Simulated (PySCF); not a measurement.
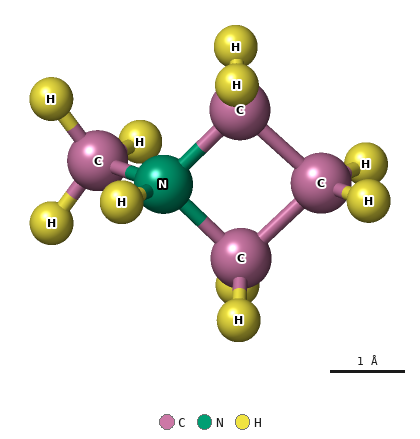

Fig. 1: The input geometry (ball-and-stick view, seen at a tilt). Bond lengths as drawn: C–C 1.53 Å, C–H 1.09 Å, C–N 1.47 to 1.50 Å and H–N 1.02 Å.

# Energy and gradient calculation, with input and output: C4H10N (charge +1)

C4H10N, charge +1, computed with HF/def2-SVP, RHF (PySCF 2.14.0).

The geometry comes from this level: GFN2-xTB.

## Log
```
PySCF version 2.14.0

[INPUT] num. atoms = 15
[INPUT] num. electrons = 40
[INPUT] charge = 1
[INPUT] spin (= nelec alpha-beta = 2S) = 0
[INPUT] symmetry False subgroup None
[INPUT] Mole.unit = bohr
[INPUT] Symbol           X                Y                Z      unit          X                Y                Z       unit  Magmom
[INPUT]  1 C     -0.801449998660   1.529840204048   0.044010081101 AA   -1.514521000000   2.890979000000   0.083167000000 Bohr   0.0
[INPUT]  2 N     -0.431900151768   0.182369813022   0.486220192469 AA   -0.816173000000   0.344629000000   0.918823000000 Bohr   0.0
[INPUT]  3 C      1.034339830831  -0.098099929715   0.595179896906 AA    1.954619000000  -0.185382000000   1.124727000000 Bohr   0.0
[INPUT]  4 C      0.930199872431  -1.197379858693  -0.467269827369 AA    1.757823000000  -2.262720000000  -0.883012000000 Bohr   0.0
[INPUT]  5 C     -0.573869930623  -0.909130152601  -0.528969773453 AA   -1.084457000000  -1.718007000000  -0.999608000000 Bohr   0.0
[INPUT]  6 H     -0.525650244809   2.261729858333   0.802140045743 AA   -0.993335000000   4.274050000000   1.515825000000 Bohr   0.0
[INPUT]  7 H     -0.281520159501   1.767020075869  -0.882889842243 AA   -0.531996000000   3.339184000000  -1.668420000000 Bohr   0.0
[INPUT]  8 H     -1.875470182652   1.586940012638  -0.127479848465 AA   -3.544125000000   2.998882000000  -0.240902000000 Bohr   0.0
[INPUT]  9 H     -0.936989745224  -0.017399875872   1.352549963074 AA   -1.770654000000  -0.032881000000   2.555949000000 Bohr   0.0
[INPUT] 10 H      1.325930232656  -0.435220209590   1.588330161171 AA    2.505645000000  -0.822447000000   3.001509000000 Bohr   0.0
[INPUT] 11 H      1.635479850664   0.766410000461   0.319519845840 AA    3.090609000000   1.448305000000   0.603805000000 Bohr   0.0
[INPUT] 12 H      1.190630203368  -2.193050064836  -0.122460073442 AA    2.249965000000  -4.144264000000  -0.231416000000 Bohr   0.0
[INPUT] 13 H      1.469609783079  -0.992899963444  -1.387379877919 AA    2.777160000000  -1.876309000000  -2.621768000000 Bohr   0.0
[INPUT] 14 H     -0.941520031327  -0.532840175574  -1.481799909309 AA   -1.779215000000  -1.006922000000  -2.800196000000 Bohr   0.0
[INPUT] 15 H     -1.217819857642  -1.718299788414  -0.189699975748 AA   -2.301346000000  -3.247116000000  -0.358481000000 Bohr   0.0

nuclear repulsion = 199.425978235929
number of shells = 60
number of NR pGTOs = 190
number of NR cGTOs = 120
basis = def2-svp
ecp = {}

******** <class 'pyscf.scf.hf.RHF'> ********
method = RHF
initial guess = minao
damping factor = 0
level_shift factor = 0
DIIS = <class 'pyscf.scf.diis.CDIIS'>
diis_start_cycle = 1
diis_space = 8
diis_damp = 0
SCF conv_tol = 1e-10
SCF conv_tol_grad = None
SCF max_cycles = 50
direct_scf = True
direct_scf_tol = 1e-13
Set gradient conv threshold to 1e-05
Initial guess from minao.
init E= -212.691329561736
  HOMO = -0.327562431941398  LUMO = 0.0973513899358913  gap/eV = 11.56249
cycle= 1 E= -211.217354826726  delta_E= 1.47  |g|= 0.63  |ddm|= 3.56
  HOMO = -0.711170559922699  LUMO = -0.0884231099772257  gap/eV = 16.94582
cycle= 2 E= -211.319024758423  delta_E= -0.102  |g|= 0.336  |ddm|= 1.07
  HOMO = -0.672860992843305  LUMO = -0.0362737929226613  gap/eV = 17.32242
cycle= 3 E= -211.342968108226  delta_E= -0.0239  |g|= 0.0606  |ddm|= 0.302
  HOMO = -0.670814660010794  LUMO = -0.0300534599541868  gap/eV = 17.43600
cycle= 4 E= -211.34415661058  delta_E= -0.00119  |g|= 0.0135  |ddm|= 0.112
  HOMO = -0.673501165428541  LUMO = -0.0307426136398838  gap/eV = 17.49035
cycle= 5 E= -211.344204390821  delta_E= -4.78e-05  |g|= 0.00254  |ddm|= 0.0177
  HOMO = -0.673500855258471  LUMO = -0.0308841553167358  gap/eV = 17.48649
cycle= 6 E= -211.344206809882  delta_E= -2.42e-06  |g|= 0.000689  |ddm|= 0.00344
  HOMO = -0.673601530744849  LUMO = -0.0308090855850245  gap/eV = 17.49127
cycle= 7 E= -211.344207024261  delta_E= -2.14e-07  |g|= 0.00019  |ddm|= 0.0012
  HOMO = -0.673585919857449  LUMO = -0.0307894123638226  gap/eV = 17.49138
cycle= 8 E= -211.3442070426  delta_E= -1.83e-08  |g|= 5.18e-05  |ddm|= 0.000361
  HOMO = -0.673592004382436  LUMO = -0.0307864885653353  gap/eV = 17.49163
cycle= 9 E= -211.344207043857  delta_E= -1.26e-09  |g|= 9.56e-06  |ddm|= 0.0001
  HOMO = -0.673591479565764  LUMO = -0.0307857321580176  gap/eV = 17.49164
cycle= 10 E= -211.344207043897  delta_E= -4e-11  |g|= 1.7e-06  |ddm|= 2.08e-05
  HOMO = -0.673591477549043  LUMO = -0.0307857375665956  gap/eV = 17.49164
```

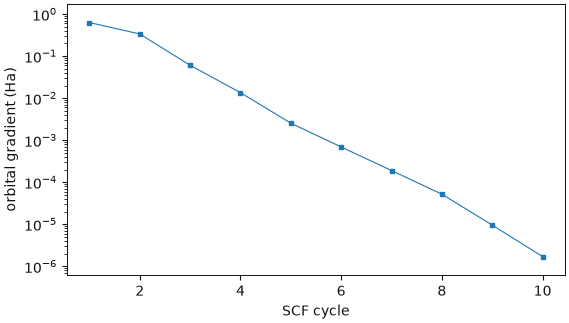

Fig. 2: Convergence of the self-consistent field: orbital gradient against the SCF cycle. The residual falls at every step.

```
Extra cycle  E= -211.344207043899  delta_E= -2.56e-12  |g|= 5.96e-07  |ddm|= 3.58e-06
converged SCF energy = -211.344207043899
E = -211.3442070439 Eh

******** <class 'pyscf.grad.rhf.Gradients'> for <class 'pyscf.scf.hf.RHF'> ********
unit = Eh/Bohr
--------------- RHF gradients ---------------
         x                y                z
0 C     0.0053225251    -0.0157943750     0.0035727473
1 N     0.0113588933    -0.0032597711    -0.0135310504
2 C    -0.0185491468     0.0056451449    -0.0009706810
3 C     0.0004446853    -0.0001149522    -0.0001076994
4 C    -0.0000713031     0.0148003202     0.0119588029
5 H    -0.0007334526     0.0026768256    -0.0005084796
6 H    -0.0000895265     0.0020799532    -0.0014254458
7 H    -0.0009443177     0.0025680627    -0.0006212473
8 H    -0.0059503180    -0.0006076178     0.0088590231
9 H     0.0036341417    -0.0023671544    -0.0001095277
10 H     0.0034668298    -0.0007765612    -0.0018348262
11 H    -0.0001228068     0.0007658580    -0.0004703573
12 H    -0.0002974274    -0.0001995523     0.0004629062
13 H     0.0014676720    -0.0017609369    -0.0032671927
14 H     0.0010635516    -0.0036552436    -0.0020069721
----------------------------------------------
**** SCF Summaries ****
Total Energy =                        -211.344207043899303
Nuclear Repulsion Energy =             199.425978235928710
One-electron Energy =                 -670.509553995504348
Two-electron Energy =                  259.739368715676335
Two-electron Coulomb Energy =          290.444249179649432
DFT Exchange-Correlation Energy =      -30.704880463973097
HOMO-LUMO gap [eV] =                    17.491635126534121
**** MO energy ****
MO #1   energy= -15.8688507754011  occ= 2
MO #2   energy= -11.4711576510662  occ= 2
MO #3   energy= -11.4711029060079  occ= 2
MO #4   energy= -11.4655165338749  occ= 2
MO #5   energy= -11.4151297683956  occ= 2
MO #6   energy= -1.52452799549025  occ= 2
MO #7   energy= -1.25305618948989  occ= 2
MO #8   energy= -1.14074070880397  occ= 2
MO #9   energy= -1.12059191969432  occ= 2
MO #10  energy= -0.995229223248919 occ= 2
MO #11  energy= -0.936880590615337 occ= 2
MO #12  energy= -0.888104455899732 occ= 2
MO #13  energy= -0.847209852960473 occ= 2
MO #14  energy= -0.800658913790613 occ= 2
MO #15  energy= -0.774317688129563 occ= 2
MO #16  energy= -0.767314166512302 occ= 2
MO #17  energy= -0.726738433080416 occ= 2
MO #18  energy= -0.700383486659179 occ= 2
MO #19  energy= -0.674306060816052 occ= 2
MO #20  energy= -0.673591477549043 occ= 2
MO #21  energy= -0.0307857375665956 occ= 0
MO #22  energy= 0.0133059142644965 occ= 0
MO #23  energy= 0.0315882849460154 occ= 0
MO #24  energy= 0.050423866883011  occ= 0
MO #25  energy= 0.0628993885063207 occ= 0
MO #26  energy= 0.084196581224719  occ= 0
MO #27  energy= 0.0869822131082077 occ= 0
MO #28  energy= 0.0977973746161629 occ= 0
MO #29  energy= 0.104550110101793  occ= 0
MO #30  energy= 0.114023469008645  occ= 0
MO #31  energy= 0.121660705042562  occ= 0
MO #32  energy= 0.155195250980216  occ= 0
MO #33  energy= 0.202755912391205  occ= 0
MO #34  energy= 0.210726054799716  occ= 0
MO #35  energy= 0.286196811090631  occ= 0
MO #36  energy= 0.369455922665001  occ= 0
MO #37  energy= 0.398226427073348  occ= 0
MO #38  energy= 0.419161283900635  occ= 0
MO #39  energy= 0.45567770684069   occ= 0
MO #40  energy= 0.472381170404733  occ= 0
MO #41  energy= 0.509923147562305  occ= 0
MO #42  energy= 0.529763021511644  occ= 0
MO #43  energy= 0.583205747892393  occ= 0
MO #44  energy= 0.609598301563965  occ= 0
MO #45  energy= 0.631249224435163  occ= 0
MO #46  energy= 0.6371245862739    occ= 0
MO #47  energy= 0.669367789003472  occ= 0
MO #48  energy= 0.689584489756722  occ= 0
MO #49  energy= 0.691898023436052  occ= 0
MO #50  energy= 0.698238914009608  occ= 0
MO #51  energy= 0.713474610880306  occ= 0
MO #52  energy= 0.719049211863272  occ= 0
MO #53  energy= 0.72199989537197   occ= 0
MO #54  energy= 0.735428897746022  occ= 0
MO #55  energy= 0.750623456375597  occ= 0
MO #56  energy= 0.754771106188594  occ= 0
MO #57  energy= 0.75760412991127   occ= 0
MO #58  energy= 0.785010420574553  occ= 0
MO #59  energy= 0.854247254268269  occ= 0
MO #60  energy= 0.898227266952051  occ= 0
MO #61  energy= 0.975131565442692  occ= 0
MO #62  energy= 1.00399496235582   occ= 0
MO #63  energy= 1.14167717711348   occ= 0
MO #64  energy= 1.18439092190674   occ= 0
MO #65  energy= 1.22922035259361   occ= 0
MO #66  energy= 1.36516623526311   occ= 0
MO #67  energy= 1.36541426855851   occ= 0
MO #68  energy= 1.40311049915579   occ= 0
MO #69  energy= 1.404225573002     occ= 0
MO #70  energy= 1.53581426657597   occ= 0
MO #71  energy= 1.5636493662131    occ= 0
MO #72  energy= 1.59641373392278   occ= 0
MO #73  energy= 1.61460665884534   occ= 0
MO #74  energy= 1.71396060118674   occ= 0
MO #75  energy= 1.73793035199357   occ= 0
MO #76  energy= 1.78032291233276   occ= 0
MO #77  energy= 1.78441491527501   occ= 0
MO #78  energy= 1.79685353728078   occ= 0
MO #79  energy= 1.85814952759387   occ= 0
MO #80  energy= 1.86060172055302   occ= 0
MO #81  energy= 1.88032715844916   occ= 0
MO #82  energy= 1.88260368653916   occ= 0
MO #83  energy= 1.895321407523     occ= 0
MO #84  energy= 1.91674696492583   occ= 0
MO #85  energy= 1.9489314872131    occ= 0
MO #86  energy= 1.95462977075633   occ= 0
MO #87  energy= 1.98574243079609   occ= 0
MO #88  energy= 2.02583965961222   occ= 0
MO #89  energy= 2.07909331705658   occ= 0
MO #90  energy= 2.09535230069515   occ= 0
MO #91  energy= 2.1088301824893    occ= 0
MO #92  energy= 2.14682841510936   occ= 0
MO #93  energy= 2.17209054719502   occ= 0
MO #94  energy= 2.23201748646913   occ= 0
MO #95  energy= 2.23598356536091   occ= 0
MO #96  energy= 2.281093877983     occ= 0
MO #97  energy= 2.30993773621189   occ= 0
MO #98  energy= 2.37510853841989   occ= 0
MO #99  energy= 2.47257055949837   occ= 0
MO #100 energy= 2.48804632307193   occ= 0
MO #101 energy= 2.56584973250415   occ= 0
MO #102 energy= 2.56856700089608   occ= 0
MO #103 energy= 2.61360018367804   occ= 0
MO #104 energy= 2.6183509237605    occ= 0
MO #105 energy= 2.68003693528594   occ= 0
MO #106 energy= 2.73101154157206   occ= 0
MO #107 energy= 2.81489329547482   occ= 0
MO #108 energy= 2.88269497716873   occ= 0
MO #109 energy= 2.9024587821325    occ= 0
MO #110 energy= 2.95803404637338   occ= 0
MO #111 energy= 2.97639093526386   occ= 0
MO #112 energy= 3.0320552832005    occ= 0
MO #113 energy= 3.07701557072762   occ= 0
MO #114 energy= 3.11708169717034   occ= 0
MO #115 energy= 3.15895904357289   occ= 0
MO #116 energy= 3.1690137920998    occ= 0
MO #117 energy= 3.20403478030281   occ= 0
MO #118 energy= 3.24904989072164   occ= 0
MO #119 energy= 3.31931383814605   occ= 0
MO #120 energy= 3.52687324599546   occ= 0
 ** Mulliken pop on meta-lowdin orthogonal AOs  **
 ** Mulliken pop  **
pop of  0 C 1s            1.99996
pop of  0 C 2s            1.00702
pop of  0 C 3s            0.00371
pop of  0 C 2px           1.12976
pop of  0 C 2py           0.84883
pop of  0 C 2pz           1.11588
pop of  0 C 3px           0.00387
pop of  0 C 3py           0.00715
pop of  0 C 3pz           0.00407
pop of  0 C 3dxy          0.00099
pop of  0 C 3dyz          0.00224
pop of  0 C 3dz^2         0.00191
pop of  0 C 3dxz          0.00169
pop of  0 C 3dx2-y2       0.00343
pop of  1 N 1s            1.99996
pop of  1 N 2s            1.22335
pop of  1 N 3s            0.00155
pop of  1 N 2px           1.27658
pop of  1 N 2py           1.25329
pop of  1 N 2pz           1.28074
pop of  1 N 3px           0.00098
pop of  1 N 3py           0.00075
pop of  1 N 3pz           0.00098
pop of  1 N 3dxy          0.00096
pop of  1 N 3dyz          0.00160
pop of  1 N 3dz^2         0.00132
pop of  1 N 3dxz          0.00169
pop of  1 N 3dx2-y2       0.00166
pop of  2 C 1s            1.99996
pop of  2 C 2s            1.00367
pop of  2 C 3s            0.00353
pop of  2 C 2px           0.78606
pop of  2 C 2py           1.08442
pop of  2 C 2pz           1.11733
pop of  2 C 3px           0.00653
pop of  2 C 3py           0.00351
pop of  2 C 3pz           0.00335
pop of  2 C 3dxy          0.00192
pop of  2 C 3dyz          0.00240
pop of  2 C 3dz^2         0.00270
pop of  2 C 3dxz          0.00079
pop of  2 C 3dx2-y2       0.00317
pop of  3 C 1s            1.99996
pop of  3 C 2s            0.98964
pop of  3 C 3s            0.00293
pop of  3 C 2px           0.99371
pop of  3 C 2py           1.07530
pop of  3 C 2pz           1.06882
pop of  3 C 3px           0.00382
pop of  3 C 3py           0.00353
pop of  3 C 3pz           0.00320
pop of  3 C 3dxy          0.00068
pop of  3 C 3dyz          0.00270
pop of  3 C 3dz^2         0.00136
pop of  3 C 3dxz          0.00097
pop of  3 C 3dx2-y2       0.00256
pop of  4 C 1s            1.99996
pop of  4 C 2s            1.00387
pop of  4 C 3s            0.00353
pop of  4 C 2px           1.07668
pop of  4 C 2py           0.93612
pop of  4 C 2pz           0.97472
pop of  4 C 3px           0.00392
pop of  4 C 3py           0.00473
pop of  4 C 3pz           0.00473
pop of  4 C 3dxy          0.00166
pop of  4 C 3dyz          0.00442
pop of  4 C 3dz^2         0.00136
pop of  4 C 3dxz          0.00131
pop of  4 C 3dx2-y2       0.00223
pop of  5 H 1s            0.86077
pop of  5 H 2s            0.01159
pop of  5 H 2px           0.00010
pop of  5 H 2py           0.00145
pop of  5 H 2pz           0.00079
pop of  6 H 1s            0.86708
pop of  6 H 2s            0.01074
pop of  6 H 2px           0.00034
pop of  6 H 2py           0.00047
pop of  6 H 2pz           0.00158
pop of  7 H 1s            0.86069
pop of  7 H 2s            0.01161
pop of  7 H 2px           0.00202
pop of  7 H 2py           0.00021
pop of  7 H 2pz           0.00010
pop of  8 H 1s            0.71545
pop of  8 H 2s            0.01430
pop of  8 H 2px           0.00081
pop of  8 H 2py           0.00029
pop of  8 H 2pz           0.00194
pop of  9 H 1s            0.86080
pop of  9 H 2s            0.01228
pop of  9 H 2px           0.00051
pop of  9 H 2py           0.00025
pop of  9 H 2pz           0.00167
pop of  10 H 1s           0.86380
pop of  10 H 2s           0.01167
pop of  10 H 2px          0.00121
pop of  10 H 2py          0.00113
pop of  10 H 2pz          0.00016
pop of  11 H 1s           0.86943
pop of  11 H 2s           0.01110
pop of  11 H 2px          0.00021
pop of  11 H 2py          0.00174
pop of  11 H 2pz          0.00013
pop of  12 H 1s           0.87145
pop of  12 H 2s           0.01095
pop of  12 H 2px          0.00061
pop of  12 H 2py          0.00005
pop of  12 H 2pz          0.00143
pop of  13 H 1s           0.86377
pop of  13 H 2s           0.01168
pop of  13 H 2px          0.00033
pop of  13 H 2py          0.00017
pop of  13 H 2pz          0.00199
pop of  14 H 1s           0.86074
pop of  14 H 2s           0.01230
pop of  14 H 2px          0.00079
pop of  14 H 2py          0.00148
pop of  14 H 2pz          0.00016
 ** Mulliken atomic charges  **
charge of    0C =     -0.13053
charge of    1N =     -0.04540
charge of    2C =     -0.01934
charge of    3C =     -0.14920
charge of    4C =     -0.01925
charge of    5H =      0.12531
charge of    6H =      0.11979
charge of    7H =      0.12538
charge of    8H =      0.26722
charge of    9H =      0.12449
charge of   10H =      0.12203
charge of   11H =      0.11739
charge of   12H =      0.11550
charge of   13H =      0.12206
charge of   14H =      0.12453

WARN: System has nonzero charge 1; the dipole moment is origin-dependent.
Location of origin: [0. 0. 0.]

Dipole moment(X, Y, Z, Debye): -1.01583,  0.28717,  1.24411
```

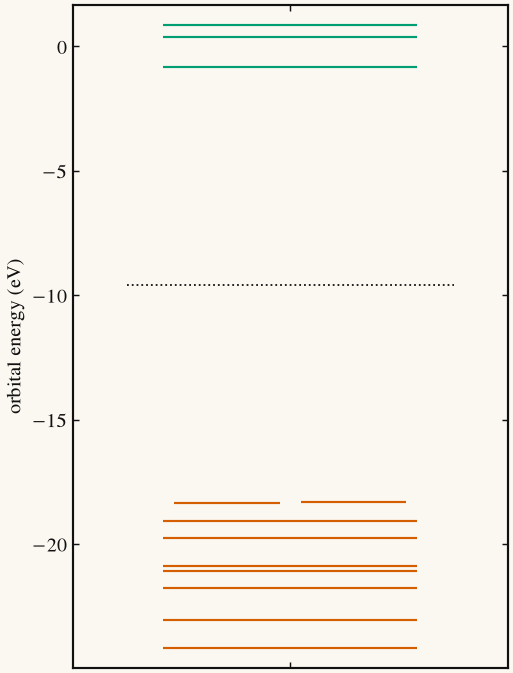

Fig. 3: Orbital energies near the frontier; the dotted line parts filled from empty levels, and levels within 0.02 eV of each other stand side by side. Highest filled −18.33 eV, lowest empty −0.84 eV, 17.49 eV apart.

This output came from the following input.

## Input (job.py)
```python
from pyscf import gto, scf

mol = gto.M(
    atom='''
C     -1.514521     2.890979     0.083167
N     -0.816173     0.344629     0.918823
C      1.954619    -0.185382     1.124727
C      1.757823    -2.262720    -0.883012
C     -1.084457    -1.718007    -0.999608
H     -0.993335     4.274050     1.515825
H     -0.531996     3.339184    -1.668420
H     -3.544125     2.998882    -0.240902
H     -1.770654    -0.032881     2.555949
H      2.505645    -0.822447     3.001509
H      3.090609     1.448305     0.603805
H      2.249965    -4.144264    -0.231416
H      2.777160    -1.876309    -2.621768
H     -1.779215    -1.006922    -2.800196
H     -2.301346    -3.247116    -0.358481
''',
    verbose=4,
    charge=1,
    unit='bohr',
    max_memory=1860,
    spin=0,
    basis='def2-svp',
)

myscf = scf.RHF(mol)
myscf.conv_tol = 1e-10
myscf.kernel()
if not myscf.converged:
    myscf = myscf.newton().run(myscf.mo_coeff, myscf.mo_occ)

etot = myscf.e_tot
print('E = %.10f Eh' % etot)
grad = myscf.nuc_grad_method().kernel()
myscf.analyze()
```

Command:
```bash
OMP_NUM_THREADS=1 python job.py
```

## Key numbers

| quantity | value |
| --- | --- |
| outcome | converged |
| total energy | −211.344207 hartree |
| basis functions | 120 |
| largest force | 0.998 eV/Å |
| HOMO | −18.33 eV |
| LUMO | −0.84 eV |
| hardware | 1 thread of Intel Xeon @ 2.70GHz, 189 GiB of memory available, shared host |
| wall time | 21 s |
| peak memory | 0.32 GiB |
